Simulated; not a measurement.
A series of calculations on SiH3OCl and related structures

### Relaxation

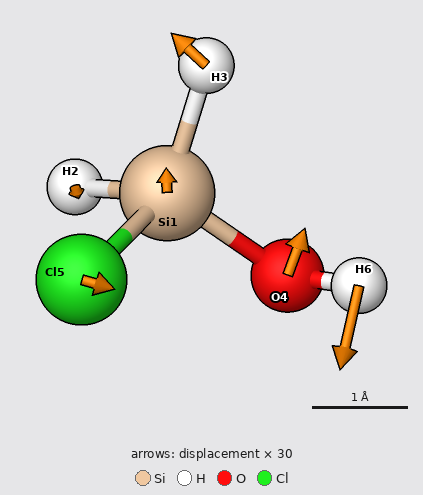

A relaxation of SiH₃OCl. The starting structure is drawn; orange arrows show the displacements, magnified 30 times. The two geometries are superimposed by the best rigid fit.

Style: ball-and-stick. Shown from a free direction.

It is one of the separated products of a reaction.

The calculation used RKS PBE0-D4/def2-TZVP. (force threshold 0.005 eV/Å; at most 200 steps)

### Atoms of which element are displaced furthest, and by how much?

Hydrogen: up to 0.031 Å, against 0.018 Å for oxygen.

### Describe the change and its energy.

The atom that moves furthest after the best rigid fit is H6 (0.031 Å). By element the largest moves are H 0.031 Å, O 0.018 Å, Cl 0.013 Å, Si 0.009 Å. Over 5 geometry steps the energy falls by 0.08 kJ/mol. The largest force component goes from 0.11 to 0.0018 eV/Å.

### Relaxation

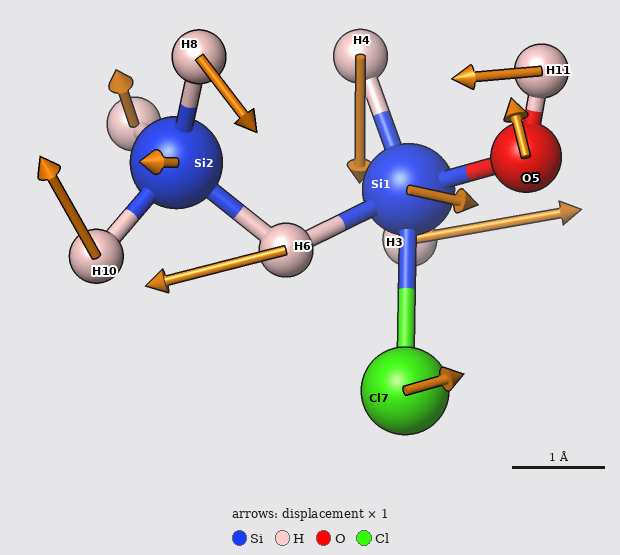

This is a relaxation of Si2H7OCl (started from a transition state, displaced along its imaginary mode). The starting structure is drawn; orange arrows show the displacements, at their true length. The two geometries are superimposed by the best rigid fit.

The picture is a ball-and-stick view, seen face on.

The calculation used RKS PBE0-D4/def2-TZVP. (force threshold 0.005 eV/Å; at most 200 steps)

> Atoms of which element are displaced furthest, and by how much?

Hydrogen: up to 1.91 Å, against 0.88 Å for silicon.

> Describe the change and its energy.

After 41 accepted moves (43 points after the start) the energy has fallen by 2.131 eV. Largest force component: 0.86 eV/Å at the start, 0.0039 eV/Å at the end. The line search rejected the trial steps at points 11, 27 of the run, counted from 0. The largest move after the best rigid fit is that of an H atom, 1.91 Å. By element the largest moves are H 1.91 Å, Si 0.88 Å, Cl 0.76 Å, O 0.72 Å. Some distances before and after: H–Si 1.671 → 3.862 Å, Cl–H 2.009 → 3.617 Å, Si–Si 2.669 → 4.033 Å, Cl–Si 2.357 → 2.055 Å. Bonds break: H–Si (1.67 → 3.86 Å). Bond angles that change, for instance: H–Si–Cl 156.6° → 105.8°, O–Si–Cl 90.1° → 111.6°, H–Si–O 127.6° → 106.4°. The run took roughly 8 core-minutes on a shared host.

### Reaction

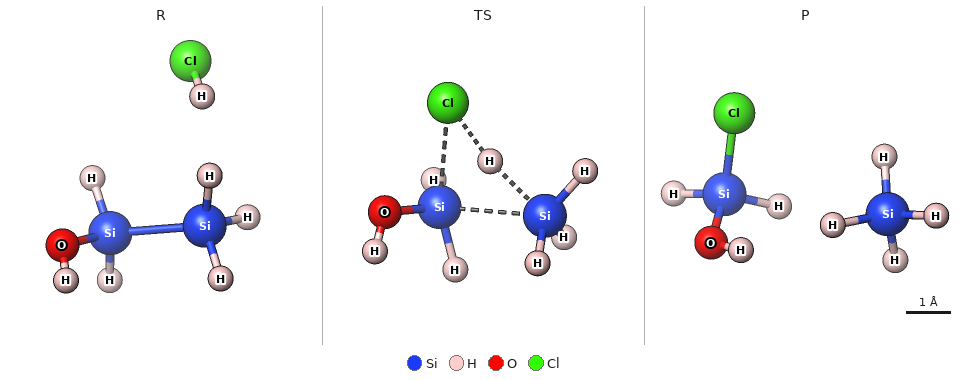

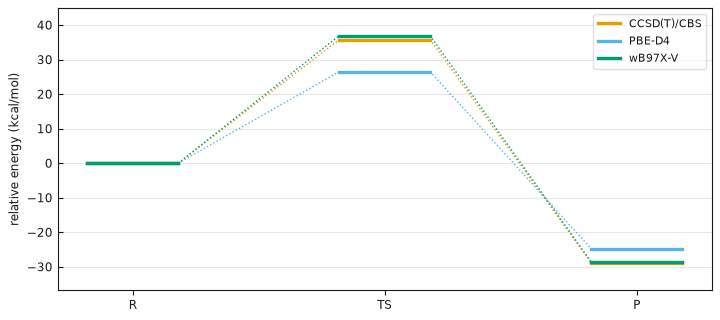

A reaction step of Si2H7OCl, with its energy diagram. A ball-and-stick model, seen face on. Dashed sticks mark bonds that form or break.

Stationary points at PBE0-D4/def2-TZVP, single-point energies with CCSD(T)/CBS, PBE-D4, wB97X-V (def2-TZVPP where no basis is named). The energies are electronic, without zero-point or thermal terms, and both ends are the minima reached downhill from the saddle, with any fragments still in contact. CCSD(T)/CBS stands for a frozen-core estimate: MP2 correlation extrapolated from def2-TZVPP and def2-QZVPP, CCSD(T) minus MP2 from the smaller set.

Question: Describe the step and its energetics.

Answer: Counted by bonded pieces, R holds HCl + Si₂H₆O and P holds SiH₃ClO + SiH₄. From R over the saddle to P, bonds form: Cl–Si (4.39 → 2.56 → 2.05 Å), H–Si (2.99 → 1.78 → 1.48 Å). Bonds break: Si–Si (2.35 → 2.54 → 4.03 Å), Cl–H (1.28 → 1.67 → 3.62 Å). The saddle has one imaginary mode, 860i cm⁻¹. With CCSD(T)/CBS the barrier is 35.8 kcal/mol from R and 64.7 kcal/mol from P, and P lies 28.9 kcal/mol below R.

```tsv
level	barrier from R (kcal/mol)	barrier from P (kcal/mol)	P less R (kcal/mol)
CCSD(T)/CBS	35.8	64.7	−28.9
PBE-D4	26.5	51.3	−24.8
wB97X-V	37.0	65.6	−28.6
```

Against CCSD(T)/CBS, wB97X-V comes closest on the barrier from R (+1.2 kcal/mol) and PBE-D4 misses most (−9.3 kcal/mol).
